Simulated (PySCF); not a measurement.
# Atomic calculation for Ra²⁺

- system: Ra²⁺, configuration 1s2 2s2 2p6 3s2 3p6 3d10 4s2 4p6 4d10 4f14 5s2 5p6 5d10 6s2 6p6, multiplicity 1.
- method: unrestricted PBEsol, ANO-RCC-VTZP, spin-free X2C-1e, Gaussian nucleus (PySCF)

## Key numbers

| quantity | value |
| --- | --- |
| outcome | converged |
| total energy | −24973.0401 hartree |
| SCF iterations | 5 |
| hardware | 1 CPU thread, shared host |
| CPU time | 3.5 s (integrals apart) |

## Input file
```python
from pyscf import gto, scf, dft, mp, cc
import basis_set_exchange as bse
mol = gto.M(atom="Ra 0 0 0", charge=2, spin=0, symmetry="D2h",
            basis=gto.basis.parse(bse.get_basis("ANO-RCC-VTZP", elements=["Ra"], fmt="nwchem")),
            nucmod="G")
mf = dft.UKS(mol, xc="PBEsol").sfx2c1e()
mf.irrep_nelec = {'Ag': (12, 12), 'B1g': (3, 3), 'B2g': (3, 3), 'B3g': (3, 3), 'Au': (1, 1), 'B1u': (7, 7), 'B2u': (7, 7), 'B3u': (7, 7)}
mf.kernel()
```

The script is an equivalent of what the driver set up; the driver started from orbitals of its own, so the log can be shorter than this script's would be, and it computed the properties (radii, ⟨L²⟩, response) afterwards. It held the occupations shell by shell, which the script's counts by irreducible representation don't always enforce.

## The program's output (extracts)
```
damping factor = 0
level_shift factor = 0
DIIS = <class 'pyscf.scf.diis.CDIIS'>
diis_start_cycle = 1
diis_space = 10
diis_damp = 0
SCF conv_tol = 1e-09
SCF conv_tol_grad = None
number electrons alpha = 43  beta = 43
XC functionals = PBEsol
    J. P. Perdew, A. Ruzsinszky, G. I. Csonka, O. A. Vydrov, G. E. Scuseria, L. A. Constantin, X. Zhou, and K. Burke.,  Phys. Rev. Lett. 100, 136406 (2008)
    J. P. Perdew, A. Ruzsinszky, G. I. Csonka, O. A. Vydrov, G. E. Scuseria, L. A. Constantin, X. Zhou, and K. Burke.,  Phys. Rev. Lett. 100, 136406 (2008)
cycle= 1 E= -24973.0397877173  delta_E= -0.00714  |g|= 0.0282  |ddm|= 0.0805
cycle= 2 E= -24973.0399594814  delta_E= -0.000172  |g|= 0.0203  |ddm|= 0.027
cycle= 3 E= -24973.0400772467  delta_E= -0.000118  |g|= 0.000559  |ddm|= 0.00946
cycle= 4 E= -24973.0400773904  delta_E= -1.44e-07  |g|= 1.7e-05  |ddm|= 0.000437
cycle= 5 E= -24973.0400773906  delta_E= -1.56e-10  |g|= 2.84e-07  |ddm|= 1.5e-05
converged SCF energy = -24973.0400773906  <S^2> = 7.1054274e-15  2S+1 = 1
```

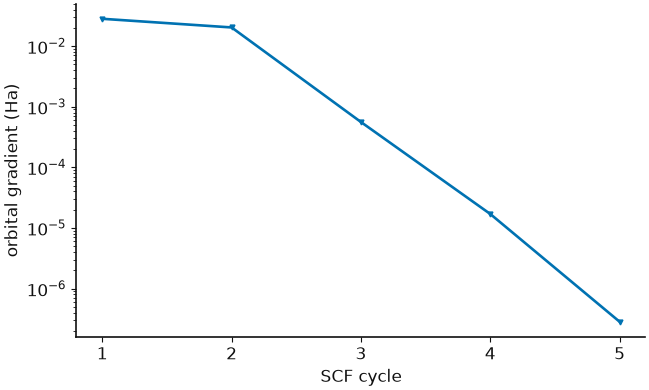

Figure 1. Convergence: orbital gradient against the SCF cycle. The residual falls at every step. It goes from 0.028 to 2.8×10⁻⁷ in 5 steps.

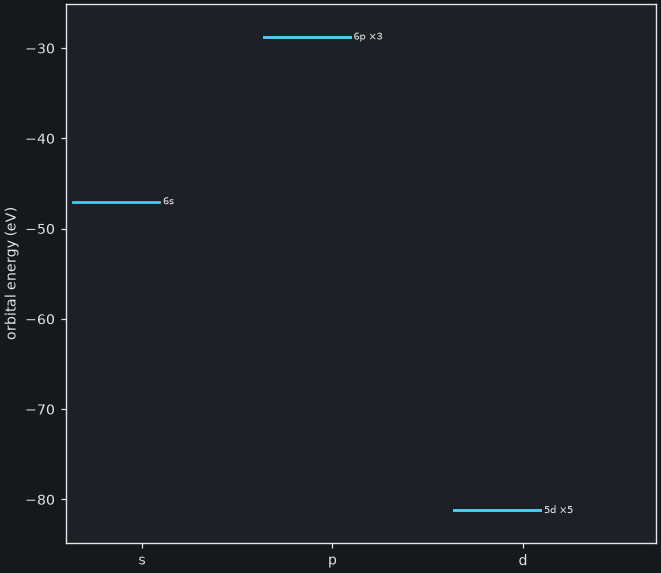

Figure 2. Orbital energies of the mean field, from the top down to −81.2 eV, by angular momentum; ×n counts the orbitals under one label. The highest filled orbital is 6p at −28.8 eV, the lowest empty one s at −12.4 eV.
